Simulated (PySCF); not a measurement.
Input

```
{"job": {"kind": "uv", "xc": "CAM-B3LYP", "basis": "def2-SVPD", "nstates": 8, "ntriplets": 3}, "charge": 0, "multiplicity": 1}
N      1.982227     2.079610    -0.613572
C      1.728707     1.020956    -0.263455
C      1.381588    -0.300597     0.161961
Si    -0.347112    -0.801405    -0.501164
Cl    -0.780923    -2.637740     0.184442
C     -1.602021     0.475394     0.176922
Cl    -1.478337     0.536530     1.963348
H      1.383838    -0.320148     1.254625
H      2.148473    -0.992852    -0.189681
H     -0.381473    -0.764826    -1.961801
H     -1.399661     1.481353    -0.182871
H     -2.634107     0.223039    -0.054782
```

Launched as:

```sh
OMP_NUM_THREADS=1 python probes_run.py task.json out
```

Geometry: GFN2-xTB.

Computed with CAM-B3LYP/def2-SVPD, SCF density, gas phase (PySCF).

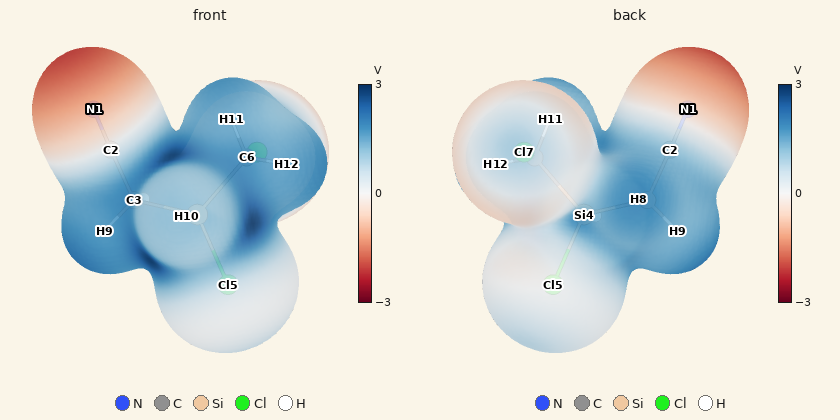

C$_{3}$H$_{5}$Cl$_{2}$NSi. The electrostatic potential painted on the density surface at 0.004 e/bohr³, seen from the front and from behind; red is negative and blue positive.

### Where is the surface potential most negative and most positive?

The most negative region (about −2.0 V, or −46 kcal/mol for a unit charge) lies over N1, the most positive (about +2.7 V, or +62 kcal/mol for a unit charge) over Si4. Cl5 shows a σ-hole: about +0.8 V, or +18 kcal/mol for a unit charge at the tip opposite its bond, against about +0.1 V on its flanks. Cl7 shows a σ-hole: about +0.9 V, or +21 kcal/mol for a unit charge at the tip opposite its bond, against about 0.0 V on its flanks. N1 is a likely acceptor of a hydrogen bond.

### How polar is the molecule by this calculation?

Its dipole moment is 2.92 D.

Timing: the TDDFT CAM-B3LYP/def2-SVPD run behind this (12 atoms in its input) needed 80 s of wall time on one thread of Arm Neoverse N1, with a peak memory of 0.9 GiB. The host was shared, so the time is rough.
